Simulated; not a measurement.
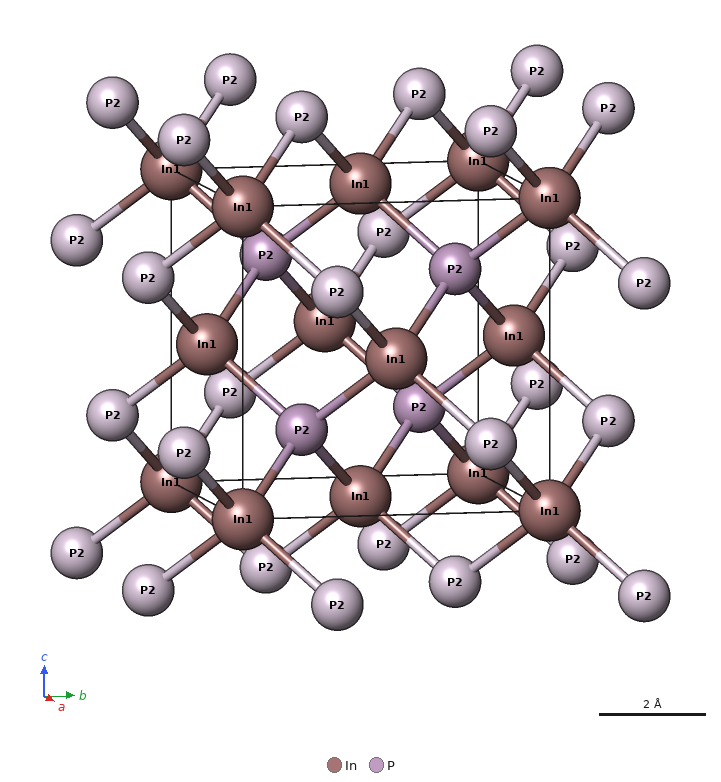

**Figure 1.** The structure (ball-and-stick view of the cell 4 times as large as that of the calculation, set on its symmetry axes, seen slightly off an axis; neighbours outside the cell are drawn fainter; atoms are numbered from 1 in the order of the input). An atom can appear more than once, as a periodic image. Near neighbours in the periodic cell (some may lie outside the picture): In has 4 P at 2.58 Å; P has 4 In at 2.58 Å.

## Single-point calculation of InP

- system: InP (F-43m, 2 atoms in the cell)
- method: DFT PBE, scalar-relativistic, plane waves, PAW, no spin polarisation

Figures and captions count atoms from 1; the log counts them from 0 in places.

## Input file
```yaml
crystal:
  lattice:
    - [0.0, 2.9793983878, 2.9793983878]
    - [2.9793983878, 0.0, 2.9793983878]
    - [2.9793983878, 2.9793983878, 0.0]
  atoms:
    - { symbol: In, position: [0.0, 0.0, 0.0] }
    - { symbol: P, position: [0.25, 0.25, 0.25] }
basis:
  ecutwfc: 420
kpoints:
  mp_grid: { grid: [6, 6, 6] }
hamiltonian:
  xc: pbe
scf:
  occupations: { method: gaussian, width: 0.05 }
output:
  forces: true
  stress: true
  eigenvalues: true
```

Launch command:
```bash
dft run input.yaml --threads 4 --pin off --max-ram 12288MiB --backend cpu --events-out ev --progress --plain --runs-dir out
```

## Log
```
Engine: dft, x86_64-unknown-linux-gnu
Pseudopotentials: kind: paw
Pseudopotential: In, paw, valence charge 13, recommended cutoff 420 eV (normal), In.paw
Pseudopotential: P, paw, valence charge 5, recommended cutoff 420 eV (normal), P.paw
Functional definition: PBE
  parameter kappa = 0.804
  parameter beta = 0.06672455060314922
  exchange = pbe_x(kappa = kappa, mu = beta*pi^2/3)
  correlation = pbe_c(beta = beta)
Crystal: 2 atoms, lattice volume = 52.895 Å³
Basis set: ecut = 420 eV, 1037 PW (Γ), exchange–correlation on 60×60×60 points (8 copies of the dense FFT grid, shifted against one another)
Bands: 13, of which v1, the nominal top of the filled ones, is band 9 counted from 1 (8 counted from 0)
Symmetry: 24 space group operations
Space group: F-43m (ITA 216), of the structure as read, at distance tolerance 3.8e-5 Å
k-points: 16 of 216 (time reversal used)
Non-local potential: In, projectors of the file, l = 0: 2, l = 1: 2, l = 2: 2, l = 3: 2
Non-local potential: P, projectors of the file, l = 0: 2, l = 1: 2, l = 2: 2
PAW form: soft (Blöchl's): semilocal exchange-correlation on the pseudo side does not see the compensation charge
PAW one-centre angular grid: In, 590 points (default); XC on 64 Gauss nodes
PAW one-centre angular grid: P, 110 points (default); XC on 64 Gauss nodes
Initial density: superposition of atomic densities (neutral atoms: chi_scale 0, normalization atom), corrected by the library's trained network
Initial wavefunctions: pseudopotential atomic-orbital guess
Functional: x = pbe(κ = 0.804, μ = 0.2195149727645171), c = pbe(β = 0.06672455060314922)
SCF iter   1: F=—  HF=-6353.997673 eV  |F-HF|=—  |Δ(HF+E_count)|=         —  Δρ=1.70e-3  dr2=3.33e-3  ethr=1.77e-3  ⟨swp⟩=6.3  Hψ=1385  notcnv=0
preconditioner: auto → none  [insulator: Δε(μ)=0.429 eV  Ē_g=14.549 eV  σ=0.050 eV  W_gap=1.00  n_scr=14 (ndim 8)  ℏωp=21.7 eV  f_vac=0.030  D(μ)=0.00/eV (n_scr^D=0)  ε∞_Penn≈3.2]
SCF iter   2: F=—  HF=-6353.995893 eV  |F-HF|=—  |Δ(HF+E_count)|=   1.78e-3  Δρ=1.04e-3  dr2=5.93e-4  ethr=1.85e-5  ⟨swp⟩=2.0  Hψ=511  notcnv=0
SCF iter   3: F=—  HF=-6353.995750 eV  |F-HF|=—  |Δ(HF+E_count)|=   1.42e-4  Δρ=3.16e-4  dr2=5.77e-5  ethr=3.30e-6  ⟨swp⟩=2.0  Hψ=348  notcnv=0
SCF iter   4: F=—  HF=-6353.995807 eV  |F-HF|=—  |Δ(HF+E_count)|=   5.67e-5  Δρ=1.09e-4  dr2=4.89e-6  ethr=3.21e-7  ⟨swp⟩=2.0  Hψ=352  notcnv=0
SCF iter   5: F=—  HF=-6353.995810 eV  |F-HF|=—  |Δ(HF+E_count)|=   2.85e-6  Δρ=5.82e-5  dr2=1.80e-6  ethr=2.72e-8  ⟨swp⟩=2.0  Hψ=370  notcnv=0
SCF iter   6: F=-6353.995810 eV  HF=-6353.995810 eV  |F-HF|=4.95e-9  |Δ(HF+E_count)|=   2.71e-7  Δρ=6.55e-6  dr2=2.11e-8  ethr=5.56e-10  ⟨swp⟩=4.8  Hψ=1087  notcnv=0
SCF 1 converged in 6 iterations: F = -6353.995810 eV  dr2 = 2.11e-8
  greatest PAW one-centre occupation: 0.981 electrons in one spin orbital (limit 2), on the In atom at site 0 (counted from 0), in its partial waves of l = 2
SCF converged after 6 iterations
Free energy (F): -6353.995810 eV
Harris-Foulkes:  -6353.995810 eV  (|F-HF|=4.95e-9)
Internal energy: -6353.995810 eV  (E = F + TS)
E sigma→0 (E₀):  -6353.995810 eV
Fermi energy:    6.613070 eV
--- Per-component energies (eV) ---
  E_band       = -61.088062
  E_kinetic    = 312.267953
  E_local      = -1428.149052  (includes V_loc(G=0)·N_el)
  E_nonlocal   = 401.296250
  E_hartree    = 562.441086
  E_xc         = -276.003878
  E_vxc        = -159.070089  (∫ρ·V_xc dr)
  E_paw        = -4725.174381  (= ΣΔE_a)
  E_vpaw       = -312.319097  (= ΣTr[D̂ρ^β])
  E_aug_tail   = 0.000028  (compensation charges beyond the density's cutoff)
  E_ewald      = -1200.673817
  E_smearing   = -0.000000  (= −TS)
  E_closure    = 0.000000  (closes the sum)
  Σ components = -6353.995810   (vs F -6353.995810, Δ=0.00e0)
--- Forces (eV/Å), atoms counted from 1 ---
  atom   1  In     0.00000000    -0.00000000     0.00000000
  atom   2  P     -0.00000000     0.00000000     0.00000000
  max |Σ_I F_I| component: 1.48e-16 eV/Å
--- Stress (GPa, compression-positive) ---
        0.001303      -0.000000      -0.000000
       -0.000000       0.001303       0.000000
       -0.000000       0.000000       0.001303
  P = ⅓ Tr σ = 0.0013 GPa (0.013 kbar)
--- Band table (eV; the first three rows and the last of 16) ---
  k-point 0: bands = ["-7.7152", "-7.7152", "-7.7152", "-7.5867", "-7.5867", "-4.8000", "6.3892", "6.3892", "6.3892", "6.8309", "10.4710", "10.4710", "10.4710"]
  k-point 1: bands = ["-7.7407", "-7.7047", "-7.7047", "-7.5863", "-7.5863", "-4.5112", "4.2272", "6.1090", "6.1090", "8.0125", "10.8044", "10.8845", "10.8845"]
  k-point 2: bands = ["-7.7891", "-7.6880", "-7.6880", "-7.5808", "-7.5808", "-3.7714", "1.9864", "5.6697", "5.6697", "7.9168", "11.2264", "11.2264", "12.4931"]
  k-point 15: bands = ["-7.8498", "-7.6545", "-7.6335", "-7.6099", "-7.5682", "-2.5879", "0.9469", "3.7750", "3.8106", "9.6836", "9.9065", "13.0268", "13.3522"]
```

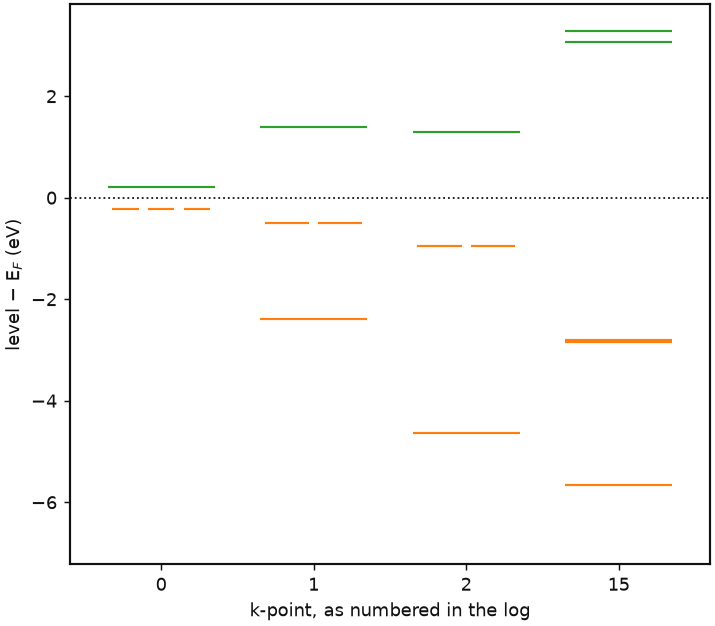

**Figure 2.** Kohn–Sham levels near the Fermi level (dotted) at the few k-points that the log prints; levels within 0.02 eV of each other stand side by side. Among these points the highest filled and lowest empty levels are 0.44 eV apart, which is the gap on the mesh.

## Key numbers

```csv
quantity,value
outcome,converged
space group (tolerance 0.01 Å),F-43m (216)
electrons treated,18
free energy,−6353.9958 eV
Fermi energy,6.613 eV
gap on the k-point mesh,0.44 eV
pressure,0.00 GPa
largest force (length of the vector),under 0.001 eV/Å
hardware,"4 threads of Oxide Virtual Turin-like (Zen 5), 32 GiB of memory available, shared host"
wall time,0.65 s (CPU time 1.6 s)
peak memory,0.35 GiB
```
